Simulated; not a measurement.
Geometry relaxation, with input and output: RbCr (part 1 of 3)

RbCr (P6₃mc, 4 atoms in the cell), computed with DFT PBE, scalar-relativistic, plane waves, PAW, spin-polarised.

The structure was made by swapping elements on the sites of another compound; it need not be a known phase. It belongs to a series of runs on one base structure; here: wurtzite type (P6_3mc, No. 186). Figures and captions count atoms from 1; the log counts them from 0 in places.

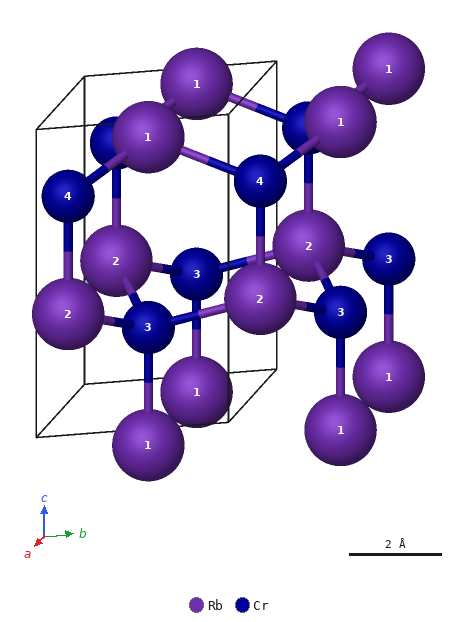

*The starting structure (ball-and-stick view of the cell of the calculation, repeated 2 × 2 × 1, seen slightly off an axis; atoms are numbered from 1 in the order of the input).*

Near neighbours in the crystal (not all of them lie inside the picture): Rb has 4 Cr at 2.66 to 2.68 Å; Cr has 4 Rb at 2.66 to 2.68 Å.

### The input
```yaml
crystal:
  lattice:
    - [4.3741222074, 0.0, 0.0]
    - [-2.1870611037, 3.7881009509, 0.0]
    - [0.0, 0.0, 7.0050058725]
  atoms:
    - { symbol: Rb, position: [0.3333333333, 0.6666666667, 0.0], spin: 0.12 }
    - { symbol: Rb, position: [0.6666666667, 0.3333333333, 0.5], spin: 0.12 }
    - { symbol: Cr, position: [0.3333333333, 0.6666666667, 0.3821], spin: 4.41 }
    - { symbol: Cr, position: [0.6666666667, 0.3333333333, 0.8821], spin: 4.41 }
basis:
  ecutwfc: 420
kpoints:
  mp_grid: { grid: [6, 6, 4] }
hamiltonian:
  xc: pbe
scf:
  occupations: { method: gaussian, width: 0.1 }
  lower_state_search: "off"
output:
  forces: true
  stress: true
  eigenvalues: true
  populations: true
magnetization:
  spin_polarized: true
relax:
  adjacent_minimum: "off"
  f_tol: 0.04
  max_steps: 70
  cell: { stress_tol: 0.4 }
```

Run on 1 thread of AMD EPYC (Zen 3), 128 GiB of memory available, shared host.

Run as:
```bash
dft run input.yaml --threads 1 --pin off --max-ram 2560MiB --backend cpu --events-out ev --progress --plain --runs-dir out
```

### Log
```
Engine: dft, x86_64-unknown-linux-gnu
Pseudopotentials: kind: paw
Pseudopotential: Rb, paw, valence charge 9, recommended cutoff 420 eV (normal), Rb.paw
Pseudopotential: Cr, paw, valence charge 14, recommended cutoff 420 eV (normal), Cr.paw
Functional definition: PBE
  parameter kappa = 0.804
  parameter beta = 0.06672455060314922
  exchange = pbe_x(kappa = kappa, mu = beta*pi^2/3)
  correlation = pbe_c(beta = beta)
Crystal: 4 atoms, lattice volume = 116.070 Å³
Basis set: ecut = 420 eV, 2297 PW (Γ), exchange–correlation on 60×60×96 points (8 copies of the dense FFT grid, shifted against one another)
Bands: 34, of which v1, the nominal top of the filled ones, is band 23 counted from 1 (22 counted from 0)
Symmetry: 12 space group operations
Space group: P63mc (ITA 186), of the structure as read, at distance tolerance 4.9e-5 Å
Magnetic group: BNS 186.203 (UNI 1433), of the structure as read, at distance tolerance 4.9e-5 Å
k-points: 21 of 144 (time reversal used)
Non-local potential: Rb, projectors of the file, l = 0: 3, l = 1: 2, l = 2: 2
Non-local potential: Cr, projectors of the file, l = 0: 3, l = 1: 2, l = 2: 3, l = 3: 1
PAW form: soft (Blöchl's): semilocal exchange-correlation on the pseudo side does not see the compensation charge
PAW one-centre angular grid: Rb, 110 points (default); XC on 64 Gauss nodes
PAW one-centre angular grid: Cr, 590 points (default); XC on 64 Gauss nodes
Initial density: superposition of atomic densities (chi_scale 0.1, normalization cell, long waves kept (reshape's long-wave potential 0.00 eV rms))
Starting moments: Σ|m| = 9.06 μB on 4 of 4 sites
Initial wavefunctions: pseudopotential atomic-orbital guess
Functional: x = pbe(κ = 0.804, μ = 0.2195149727645171), c = pbe(β = 0.06672455060314922)
SCF iter   1: F=—  HF=-13279.196900 eV  |F-HF|=—  |Δ(HF+E_count)|=         —  Δρ=7.93e-2 (↑7.93e-2 ↓2.49e-2)  dr2=6.13e0  dr2_m=2.59e0  M=9.110 μB ∫|m|=9.143 μB  β_m=0.30  ethr=3.10e-3  ⟨swp⟩=7.6  Hψ=6496  notcnv=0
preconditioner: auto → Kerker (q_TF=auto, 2.338 Å⁻¹)  [metal: Δε(μ)=0.049 eV  Ē_g=9.097 eV  σ=0.100 eV  W_gap=0.27  n_scr=22 (ndim 8)  ℏωp=17.6 eV  f_vac=0.000  D(μ)=3.00/eV (n_scr^D=22)]
spin=Collinear: Kerker preconditioning applied to the charge; magnetization (m = ρ↑ − ρ↓) channel mixes plain (no charge-response kernel on spin).
SCF iter   2: F=—  HF=-13278.741512 eV  |F-HF|=—  |Δ(HF+E_count)|=   4.55e-1  Δρ=2.34e-2 (↑2.34e-2 ↓2.23e-2)  dr2=3.77e-1  dr2_m=5.05e-1  M=9.237 μB ∫|m|=9.343 μB  β_m=0.30  ethr=3.10e-3  ⟨swp⟩=2.7  Hψ=2918  notcnv=0  defer=99
SCF iter   3: F=—  HF=-13278.913679 eV  |F-HF|=—  |Δ(HF+E_count)|=   1.72e-1  Δρ=1.69e-2 (↑1.31e-2 ↓1.69e-2)  dr2=1.03e-1  dr2_m=2.24e-1  M=9.272 μB ∫|m|=9.420 μB  β_m=0.30  ethr=8.20e-4  ⟨swp⟩=2.1  Hψ=1905  notcnv=0  defer=99
SCF iter   4: F=—  HF=-13279.045617 eV  |F-HF|=—  |Δ(HF+E_count)|=   1.32e-1  Δρ=1.15e-2 (↑8.91e-3 ↓1.15e-2)  dr2=2.55e-2  dr2_m=1.08e-1  M=9.299 μB ∫|m|=9.482 μB  β_m=0.30  ethr=2.24e-4  ⟨swp⟩=2.2  Hψ=2643  notcnv=0  defer=99
SCF iter   5: F=—  HF=-13279.123512 eV  |F-HF|=—  |Δ(HF+E_count)|=   7.79e-2  Δρ=7.97e-3 (↑7.54e-3 ↓7.97e-3)  dr2=5.58e-3  dr2_m=6.31e-2  M=9.340 μB ∫|m|=9.543 μB  β_m=0.30  ethr=5.55e-5  ⟨swp⟩=2.0  Hψ=1758  notcnv=0  defer=99
SCF iter   6: F=—  HF=-13279.165082 eV  |F-HF|=—  |Δ(HF+E_count)|=   4.16e-2  Δρ=5.63e-3 (↑5.63e-3 ↓5.60e-3)  dr2=7.11e-4  dr2_m=3.34e-2  M=9.368 μB ∫|m|=9.588 μB  β_m=0.30  ethr=1.21e-5  ⟨swp⟩=2.0  Hψ=2530  notcnv=0  defer=99
SCF iter   7: F=—  HF=-13279.191700 eV  |F-HF|=—  |Δ(HF+E_count)|=   2.66e-2  Δρ=4.83e-3 (↑4.83e-3 ↓3.80e-3)  dr2=2.34e-3  dr2_m=1.95e-2  M=9.402 μB ∫|m|=9.633 μB  β_m=0.30  ethr=1.54e-6  ⟨swp⟩=2.0  Hψ=2314  notcnv=0  defer=99
SCF iter   8: F=—  HF=-13279.207514 eV  |F-HF|=—  |Δ(HF+E_count)|=   1.58e-2  Δρ=3.05e-3 (↑2.95e-3 ↓3.05e-3)  dr2=7.34e-5  dr2_m=9.57e-3  M=9.425 μB ∫|m|=9.667 μB  β_m=0.30  ethr=1.54e-6  ⟨swp⟩=2.0  Hψ=2291  notcnv=0  defer=99
SCF iter   9: F=—  HF=-13279.217208 eV  |F-HF|=—  |Δ(HF+E_count)|=   9.69e-3  Δρ=2.30e-3 (↑2.30e-3 ↓2.19e-3)  dr2=9.81e-5  dr2_m=5.36e-3  M=9.448 μB ∫|m|=9.698 μB  β_m=0.30  ethr=1.60e-7  ⟨swp⟩=2.9  Hψ=2536  notcnv=0  defer=99
Mixer restart at iter 9: flushing history
spin-set hold released at iteration 9 (site moments contracting): the magnetisation degrees of freedom join the quasi-Newton model from the next iteration; the mixer history was flushed
SCF iter  10: F=—  HF=-13279.223020 eV  |F-HF|=—  |Δ(HF+E_count)|=   5.81e-3  Δρ=1.72e-3 (↑1.72e-3 ↓1.63e-3)  dr2=1.21e-4  dr2_m=2.96e-3  M=9.468 μB ∫|m|=9.724 μB  β_m=0.65  ethr=1.60e-7  ⟨swp⟩=2.8  Hψ=2318  notcnv=0  defer=99
SCF iter  11: F=—  HF=-13279.232094 eV  |F-HF|=—  |Δ(HF+E_count)|=   9.07e-3  Δρ=3.81e-4 (↑3.77e-4 ↓3.81e-4)  dr2=1.74e-4  dr2_m=1.27e-4  M=9.537 μB ∫|m|=9.813 μB  β_m=0.82  ethr=1.60e-7  ⟨swp⟩=3.5  Hψ=3193  notcnv=0  defer=99
SCF iter  12: F=—  HF=-13279.232673 eV  |F-HF|=—  |Δ(HF+E_count)|=   5.79e-4  Δρ=2.04e-4 (↑2.04e-4 ↓1.21e-4)  dr2=1.10e-4  dr2_m=1.30e-5  M=9.569 μB ∫|m|=9.849 μB  β_m=0.90  ethr=1.60e-7  ⟨swp⟩=2.7  Hψ=2423  notcnv=0  defer=99
SCF iter  13: F=—  HF=-13279.232718 eV  |F-HF|=—  |Δ(HF+E_count)|=   4.49e-5  Δρ=2.43e-4 (↑2.43e-4 ↓9.64e-5)  dr2=1.11e-4  dr2_m=9.80e-6  M=9.578 μB ∫|m|=9.857 μB  β_m=0.74  ethr=1.60e-7  ⟨swp⟩=2.0  Hψ=2232  notcnv=0  defer=99
SCF iter  14: F=—  HF=-13279.232710 eV  |F-HF|=—  |Δ(HF+E_count)|=   7.67e-6  Δρ=7.56e-5 (↑7.56e-5 ↓4.84e-5)  dr2=1.85e-5  dr2_m=1.32e-6  M=9.580 μB ∫|m|=9.859 μB  β_m=0.87  ethr=1.60e-7  ⟨swp⟩=2.0  Hψ=1648  notcnv=0  defer=99
SCF iter  15: F=—  HF=-13279.232746 eV  |F-HF|=—  |Δ(HF+E_count)|=   3.51e-5  Δρ=1.88e-5 (↑1.88e-5 ↓1.13e-5)  dr2=1.38e-6  dr2_m=7.49e-8  M=9.583 μB ∫|m|=9.862 μB  β_m=0.93  ethr=4.01e-8  ⟨swp⟩=2.0  Hψ=1846  notcnv=0  defer=99
SCF iter  16: F=-13279.232746 eV  HF=-13279.232745 eV  |F-HF|=1.40e-8  |Δ(HF+E_count)|=   1.34e-8  Δρ=2.70e-6 (↑2.70e-6 ↓2.55e-6)  dr2=4.42e-8  dr2_m=1.99e-9  M=9.583 μB ∫|m|=9.862 μB  ethr=2.17e-10  ⟨swp⟩=10.1  Hψ=6808  notcnv=0
SCF 1 converged in 16 iterations: F = -13279.232746 eV  dr2 = 4.42e-8
  greatest PAW one-centre occupation: 1.000 electrons in one spin orbital (limit 2), on the Cr atom at site 3 (counted from 0), in its partial waves of l = 0
relax step   1: F+E_penalty+E_count = -13279.23274550 eV  Δ(F+E_penalty+E_count) = +0.000e0 eV  max|allowed force component| = 4.004e-2 eV/Å  Δτ_max = 0.0000 Å  P = +13.084 GPa  Ω = 116.070 Å³  (16 SCF iters, dr2 threshold 1.00e-7 eV, accepted)
Crystal: 4 atoms, lattice volume = 133.850 Å³
Basis set: ecut = 420 eV, 2623 PW (Γ), exchange–correlation on 60×60×96 points (8 copies of the dense FFT grid, shifted against one another)
Initial density: handed on by an earlier stage of this run
Starting moments: Σ|m| = 9.06 μB on 4 of 4 sites; this step starts from the density that it was given
Initial wavefunctions: those handed on with the density
iter 1 solved again at ethr=1.15e-4 eV; its pass at ethr=3.10e-3 eV (dr2=5.28e-2 eV) is discarded
SCF iter   1: F=—  HF=-13280.509277 eV  |F-HF|=—  |Δ(HF+E_count)|=         —  Δρ=9.42e-3 (↑9.42e-3 ↓7.37e-3)  dr2=5.64e-2  dr2_m=8.06e-2  M=10.000 μB ∫|m|=10.329 μB  β_m=0.30  ethr=1.15e-4  ⟨swp⟩=1.0  Hψ=7216  notcnv=0
preconditioner: auto → Kerker (q_TF=auto, 2.283 Å⁻¹)  [metal: Δε(μ)=0.081 eV  Ē_g=8.904 eV  σ=0.100 eV  W_gap=0.38  n_scr=22 (ndim 8)  ℏωp=16.4 eV  f_vac=0.000  D(μ)=1.62/eV (n_scr^D=2)]
spin=Collinear: Kerker preconditioning applied to the charge; magnetization (m = ρ↑ − ρ↓) channel mixes plain (no charge-response kernel on spin).
SCF iter   2: F=—  HF=-13280.516280 eV  |F-HF|=—  |Δ(HF+E_count)|=   7.00e-3  Δρ=6.24e-3 (↑6.24e-3 ↓5.33e-3)  dr2=3.27e-2  dr2_m=3.75e-2  M=10.000 μB ∫|m|=10.322 μB  β_m=0.63  ethr=1.15e-4  ⟨swp⟩=1.0  Hψ=1428  notcnv=0
SCF iter   3: F=—  HF=-13280.521896 eV  |F-HF|=—  |Δ(HF+E_count)|=   5.62e-3  Δρ=1.15e-3 (↑1.15e-3 ↓6.36e-4)  dr2=6.29e-3  dr2_m=4.06e-4  M=10.000 μB ∫|m|=10.305 μB  β_m=0.62  ethr=7.11e-5  ⟨swp⟩=2.3  Hψ=2333  notcnv=0
SCF iter   4: F=—  HF=-13280.521226 eV  |F-HF|=—  |Δ(HF+E_count)|=   6.70e-4  Δρ=7.88e-4 (↑7.88e-4 ↓4.58e-4)  dr2=1.83e-3  dr2_m=2.37e-4  M=10.000 μB ∫|m|=10.298 μB  β_m=0.81  ethr=1.37e-5  ⟨swp⟩=2.0  Hψ=1792  notcnv=0
SCF iter   5: F=—  HF=-13280.521290 eV  |F-HF|=—  |Δ(HF+E_count)|=   6.39e-5  Δρ=1.55e-4 (↑1.55e-4 ↓1.24e-4)  dr2=2.36e-4  dr2_m=2.81e-6  M=10.000 μB ∫|m|=10.296 μB  β_m=0.89  ethr=3.99e-6  ⟨swp⟩=2.0  Hψ=1725  notcnv=0
SCF iter   6: F=—  HF=-13280.521337 eV  |F-HF|=—  |Δ(HF+E_count)|=   4.73e-5  Δρ=6.95e-5 (↑6.95e-5 ↓3.88e-5)  dr2=2.17e-5  dr2_m=8.14e-7  M=10.000 μB ∫|m|=10.296 μB  β_m=0.95  ethr=5.12e-7  ⟨swp⟩=2.2  Hψ=1859  notcnv=0
SCF iter   7: F=—  HF=-13280.521349 eV  |F-HF|=—  |Δ(HF+E_count)|=   1.21e-5  Δρ=1.59e-5 (↑1.16e-5 ↓1.59e-5)  dr2=1.55e-6  dr2_m=7.85e-8  M=10.000 μB ∫|m|=10.297 μB  β_m=0.97  ethr=4.71e-8  ⟨swp⟩=2.1  Hψ=1903  notcnv=0
SCF iter   8: F=—  HF=-13280.521351 eV  |F-HF|=—  |Δ(HF+E_count)|=   1.93e-6  Δρ=8.02e-6 (↑4.08e-6 ↓8.02e-6)  dr2=4.92e-7  dr2_m=1.16e-8  M=10.000 μB ∫|m|=10.297 μB  β_m=0.99  ethr=8.70e-10  ⟨swp⟩=7.0  Hψ=6161  notcnv=0
SCF iter   9: F=-13280.521351 eV  HF=-13280.521352 eV  |F-HF|=1.29e-8  |Δ(HF+E_count)|=   1.54e-7  Δρ=4.74e-6 (↑4.74e-6 ↓2.78e-6)  dr2=1.15e-7  dr2_m=2.66e-9  M=10.000 μB ∫|m|=10.297 μB  ethr=8.70e-10  ⟨swp⟩=5.1  Hψ=5319  notcnv=0
SCF 2 converged in 9 iterations: F = -13280.521351 eV  dr2 = 1.15e-7
relax step   2: F+E_penalty+E_count = -13280.52135149 eV  Δ(F+E_penalty+E_count) = -1.289e0 eV  max|allowed force component| = 3.182e-3 eV/Å  Δτ_max = 0.0023 Å  P = +9.537 GPa  Ω = 133.850 Å³  energy of the carried Pulay correction = -1.397e-3 eV  (9 SCF iters, dr2 threshold 4.00e-7 eV, accepted)
[... from here on the SCF iterations and repeated set-up lines of each step are left out, up to the last step ...]
SCF 3 converged in 10 iterations: F = -13281.449011 eV  dr2 = 2.19e-8
relax step   3: F+E_penalty+E_count = -13281.44901069 eV  Δ(F+E_penalty+E_count) = -9.277e-1 eV  max|allowed force component| = 9.067e-3 eV/Å  Δτ_max = 0.0032 Å  P = +6.141 GPa  Ω = 153.060 Å³  energy of the carried Pulay correction = -2.702e-3 eV  (10 SCF iters, dr2 threshold 4.00e-7 eV, accepted)
SCF 4 converged in 9 iterations: F = -13282.045491 eV  dr2 = 7.96e-8
relax step   4: F+E_penalty+E_count = -13282.04549109 eV  Δ(F+E_penalty+E_count) = -5.965e-1 eV  max|allowed force component| = 2.404e-2 eV/Å  Δτ_max = 0.0060 Å  P = +3.112 GPa  Ω = 173.765 Å³  energy of the carried Pulay correction = -3.918e-3 eV  (9 SCF iters, dr2 threshold 4.00e-7 eV, accepted)
SCF 5 converged in 9 iterations: F = -13282.244980 eV  dr2 = 1.51e-7
relax step   5: F+E_penalty+E_count = -13282.24497985 eV  Δ(F+E_penalty+E_count) = -1.995e-1 eV  max|allowed force component| = 3.628e-2 eV/Å  Δτ_max = 0.0164 Å  P = -0.153 GPa  Ω = 194.239 Å³  energy of the carried Pulay correction = -4.966e-3 eV  (9 SCF iters, dr2 threshold 4.00e-7 eV, accepted)
SCF 6 converged in 9 iterations: F = -13282.753888 eV  dr2 = 1.06e-9
relax step   6: F+E_penalty+E_count = -13282.75388829 eV  Δ(F+E_penalty+E_count) = -5.089e-1 eV  max|allowed force component| = 3.562e-2 eV/Å  Δτ_max = 0.0000 Å  P = +3.384 GPa  Ω = 194.239 Å³  stress off target by 3.65e0 GPa  SCF on the basis re-selected at this cell (its energy is not comparable with the rows above)  (9 SCF iters)
SCF 7 converged in 9 iterations: F = -13283.126785 eV  dr2 = 2.13e-7
relax step   7: F+E_penalty+E_count = -13283.12678483 eV  Δ(F+E_penalty+E_count) = -3.729e-1 eV  max|allowed force component| = 4.472e-2 eV/Å  Δτ_max = 0.0291 Å  P = +2.251 GPa  Ω = 214.513 Å³  energy of the carried Pulay correction = -2.224e-3 eV  (9 SCF iters, dr2 threshold 4.00e-7 eV, accepted)
SCF 8 converged in 8 iterations: F = -13283.384446 eV  dr2 = 4.27e-8
relax step   8: F+E_penalty+E_count = -13283.38444570 eV  Δ(F+E_penalty+E_count) = -2.577e-1 eV  max|allowed force component| = 4.286e-2 eV/Å  Δτ_max = 0.0341 Å  P = +1.295 GPa  Ω = 235.748 Å³  energy of the carried Pulay correction = -4.824e-3 eV  (8 SCF iters, dr2 threshold 4.00e-7 eV, accepted)
SCF 9 converged in 8 iterations: F = -13283.525953 eV  dr2 = 2.62e-7
```

Time and hardware: the PBE cell relaxation behind this (4 atoms in its input) took 8 min on one thread of AMD EPYC 7R43 (Zen 3). The machine was shared with other jobs. The program was a development build.
